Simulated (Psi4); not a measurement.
# CCSD(T)/6-31G(d) (spherical functions) run of C2H6O2 (ethylene glycol)

What is the vertical singlet–triplet gap of C2H6O2 (ethylene glycol) at CCSD(T)/6-31G* (spherical functions)? 

The calculation is run with Psi4 1.11.

## 1. The system as given

The species is C2H6O2 (10 atoms), meant as a singlet with charge 0. SMILES: `OCCO`. The shape is that of a PBE0-D4/def2-TZVP optimisation. This is a higher conformer, about 11 kJ/mol above the lowest found by a separate search.

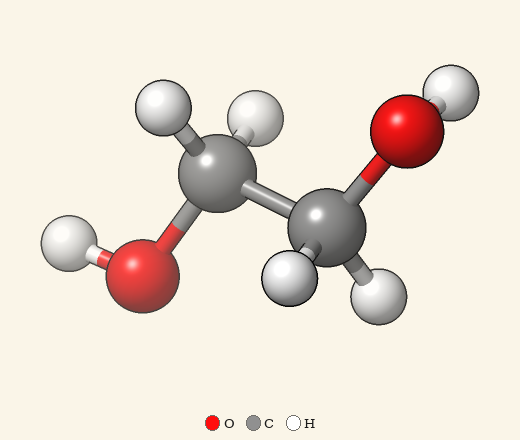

Viewed from a chosen angle; oxygen red, carbon grey, hydrogen white.

## 2. A single-point energy at CCSD(T)/6-31G(d) (spherical functions)

Input file c2h6o2.json:

```json
{
  "schema_name": "qcschema_input",
  "schema_version": 1,
  "molecule": {
    "schema_name": "qcschema_molecule",
    "schema_version": 2,
    "symbols": ["O", "C", "C", "O", "H", "H", "H", "H", "H", "H"],
    "geometry": [-3.27300565, 0.10355699, -0.44049516, -0.71960771, 0.86322689, -0.53176893, 0.80370052, -1.03670375, 0.97037436, 3.39659374, -0.42443249, 0.99853128, -4.28722166, 1.35739028, -1.26725034, -0.44030619, 2.74917357, 0.28572659, -0.01851932, 0.91198183, -2.49103698, 0.46109317, -2.93965796, 0.21958618, 0.17215405, -1.02215286, 2.9345557, 4.06234425, -0.65913647, -0.67312045],
    "molecular_charge": 0,
    "molecular_multiplicity": 1,
    "fix_symmetry": "c1",
    "fix_com": true,
    "fix_orientation": true
  },
  "driver": "energy",
  "model": {
    "method": "ccsd(t)",
    "basis": "6-31G*"
  },
  "keywords": {
    "puream": true,
    "e_convergence": 1e-09,
    "d_convergence": 1e-08,
    "scf_type": "pk",
    "num_frozen_docc": 4
  }
}
```

On the command line:

```sh
$ psi4 --qcschema c2h6o2.json -n 1 --memory 1600MB
```

stdout, shortened:

```text
[...]
  Running in c1 symmetry.
[...]
  Nuclear repulsion =  130.713669457143794
[...]
  Multiplicity = 1
[...]
  Nalpha       = 17
  Nbeta        = 17
[...]
    Number of basis functions: 68
[...]
   @RHF iter   1:  -228.80567095380809   -7.21466e-01   7.03819e-03 DIIS/ADIIS
[...]
   @RHF iter  12:  -228.91872597509442   -7.95808e-13   2.43847e-09 DIIS
[...]
    Orbital Energies [Eh]
    ---------------------
    Doubly Occupied:
       1A    -20.562224     2A    -20.559085     3A    -11.275083
       4A    -11.269233     5A     -1.371237     6A     -1.357596
       7A     -0.997318     8A     -0.841717     9A     -0.716200
      10A     -0.685252    11A     -0.636417    12A     -0.611871
      13A     -0.572664    14A     -0.526214    15A     -0.491515
      16A     -0.445483    17A     -0.441258
[...]
  @RHF Final Energy:  -228.91872597509442
   => Energetics <=
    Nuclear Repulsion Energy =            130.7136694571437943
    One-Electron Energy =                -572.5440556397219325
    Two-Electron Energy =                 212.9116602074837203
    Total Energy =                       -228.9187259750944179
[...]
 Multipole Moments:
 ------------------------------------------------------------------------------------
     Multipole            Electronic (a.u.)      Nuclear  (a.u.)        Total (a.u.)
 ------------------------------------------------------------------------------------
 L = 1.  Multiply by 2.5417464519 to convert [e a0] to [Debye]
 Dipole X            :         -1.6135188            1.4428059           -0.1707129
 Dipole Y            :          3.6039141           -3.2102668            0.3936473
 Dipole Z            :         -6.9775111            6.1043822           -0.8731289
 Magnitude           :                                                    0.9728593
[...]
      * MP2 total energy                      = -229.528548826198403
[...]
      * CCSD total energy                     = -229.564306049554659
[...]
      * CCSD(T) total energy                  = -229.578248066797897
[...]
```

The result, in JSON:

```text
{
 "driver": "energy",
 "model": {
  "method": "ccsd(t)",
  "basis": "6-31G*"
 },
 "success": true,
 "return_result": -229.5782480667979,
 "properties": {
  "calcinfo_nbasis": 68,
  "calcinfo_nmo": 68,
  "calcinfo_nalpha": 17,
  "calcinfo_nbeta": 17,
  "calcinfo_natom": 10,
  "nuclear_repulsion_energy": 130.7136694571438,
  "return_energy": -229.5782480667979,
  "scf_one_electron_energy": -572.5440556397219,
  "scf_two_electron_energy": 212.91166020748372,
  "scf_dipole_moment": [-0.17071291545145373, 0.39364734903810206, -0.8731288619111544],
  "scf_total_energy": -228.91872597509442,
  "scf_iterations": 12,
  "mp2_same_spin_correlation_energy": -0.15534521637708676,
  "mp2_opposite_spin_correlation_energy": -0.454477634726295,
  "mp2_singles_energy": -4.179603331571667e-28,
  "mp2_doubles_energy": -0.6098228511033817,
  "mp2_correlation_energy": -0.6098228511033817,
  "mp2_total_energy": -229.5285488261984,
  "ccsd_same_spin_correlation_energy": -0.13966998927615426,
  "ccsd_opposite_spin_correlation_energy": -0.5059100851834786,
  "ccsd_singles_energy": 0.0,
  "ccsd_doubles_energy": -0.6455800744596328,
  "ccsd_correlation_energy": -0.6455800744596328,
  "ccsd_total_energy": -229.56430604955466,
  "ccsd_iterations": 15,
  "ccsd_prt_pr_correlation_energy": -0.6595220917028912,
  "ccsd_prt_pr_total_energy": -229.5782480667979
 }
}
```

Wall time 17 s (1 thread of Intel Xeon Platinum 8488C (Sapphire Rapids), shared host); peak memory 0.35 GiB.

## 3. The triplet

Input file calc.dat:

```
memory 1600 mb

molecule molecule1 {
  0 3
  O     -1.732000     0.054800    -0.233100
  C     -0.380800     0.456800    -0.281400
  C      0.425300    -0.548600     0.513500
  O      1.797400    -0.224600     0.528400
  H     -2.268700     0.718300    -0.670600
  H     -0.233000     1.454800     0.151200
  H     -0.009800     0.482600    -1.318200
  H      0.244000    -1.555600     0.116200
  H      0.091100    -0.540900     1.552900
  H      2.149700    -0.348800    -0.356200
  units angstrom
  symmetry c1
  no_reorient
  no_com
}

set basis 6-31G*
set reference uhf
set puream true
set e_convergence 1e-09
set d_convergence 1e-08
set scf_type pk
set num_frozen_docc 4
set maxiter 200

energy("ccsd(t)")
```

On the command line:

```sh
$ psi4 -n 1 calc.dat calc.out
```

calc.out, shortened:

```text
[...]
  Running in c1 symmetry.
[...]
  Nuclear repulsion =  130.713669437011305
[...]
  Multiplicity = 3
[...]
  Nalpha       = 18
  Nbeta        = 16
[...]
    Number of basis functions: 68
[...]
   @UHF iter   1:  -228.38596261447685   -3.01758e-01   7.29204e-03 ADIIS/DIIS
[...]
   @UHF iter  23:  -228.65281292182178   -4.71800e-12   7.19455e-09 DIIS
[...]
   @S^2 Observed:                2.008960593E+00
[...]
    Orbital Energies [Eh]
    ---------------------
    Alpha Occupied:
       1A    -20.741343     2A    -20.583571     3A    -11.318783
       4A    -11.301502     5A     -1.563732     6A     -1.388639
       7A     -1.058926     8A     -0.891315     9A     -0.833320
      10A     -0.804913    11A     -0.724779    12A     -0.706913
      13A     -0.637042    14A     -0.604188    15A     -0.574470
      16A     -0.513598    17A     -0.473182    18A     -0.118393
    Alpha Virtual:
      19A      0.191306    20A      0.249739    21A      0.263453
      22A      0.276959    23A      0.320515    24A      0.324288
      25A      0.394101    26A      0.411669    27A      0.690116
[...]
  @UHF Final Energy:  -228.65281292182178
   => Energetics <=
    Nuclear Repulsion Energy =            130.7136694370113048
    One-Electron Energy =                -570.3441539624515144
    Two-Electron Energy =                 210.9776716036184609
    Total Energy =                       -228.6528129218217771
  UHF NO Occupations:
  HONO-2 :   16  A 1.9977878
  HONO-1 :   17  A 1.0000000
[...]
 Multipole Moments:
 ------------------------------------------------------------------------------------
     Multipole            Electronic (a.u.)      Nuclear  (a.u.)        Total (a.u.)
 ------------------------------------------------------------------------------------
 L = 1.  Multiply by 2.5417464519 to convert [e a0] to [Debye]
 Dipole X            :         -0.4092074            1.4428059            1.0335985
 Dipole Y            :          2.6413051           -3.2102667           -0.5689617
 Dipole Z            :         -6.3061784            6.1043823           -0.2017961
 Magnitude           :                                                    1.1969815
[...]
      * MP2 total energy                      = -229.227007294414932
[...]
      * CCSD total energy                     = -229.273791285604801
[...]
      * CCSD(T) total energy                     = -229.288907060580698
[...]
```

Run time: 66 s. Hardware: 1 thread of Intel Xeon Platinum 8488C (Sapphire Rapids), shared host; peak memory 0.35 GiB.

## 4. Summary of results

At CCSD(T)/6-31G* (spherical functions), 4 core orbitals frozen:

| quantity | value |
| --- | --- |
| singlet: total energy | -229.57825 Eh |
| singlet: HOMO energy (Hartree–Fock orbitals) | -12.01 eV |
| singlet: LUMO energy (Hartree–Fock orbitals) | 5.87 eV |
| singlet: HOMO–LUMO gap (Hartree–Fock orbitals) | 17.87 eV |
| singlet: correlation energy (4 core orbitals frozen) | -659.5 mEh |
| singlet: (T) correction | -13.94 mEh |
| singlet: T1 diagnostic | 0.009 |
| triplet: total energy | -229.28891 Eh |
| triplet: HOMO energy (Hartree–Fock orbitals) (highest over α and β) | -3.22 eV |
| triplet: LUMO energy (Hartree–Fock orbitals) (lowest over α and β) | 0.85 eV |
| triplet: correlation energy (4 core orbitals frozen) | -636.1 mEh |
| triplet: (T) correction | -15.12 mEh |
| triplet: ⟨S²⟩ of the reference determinant | 2.009 |
| triplet: T1 diagnostic | 0.040 |
| vertical energy of the triplet above the singlet | 7.873 eV |

In words: At this shape the triplet lies 7.87 eV (182 kcal/mol) above the singlet. The triples (singlet) make up 2.1 % of the correlation energy. The triples (triplet) make up 2.4 % of the correlation energy.
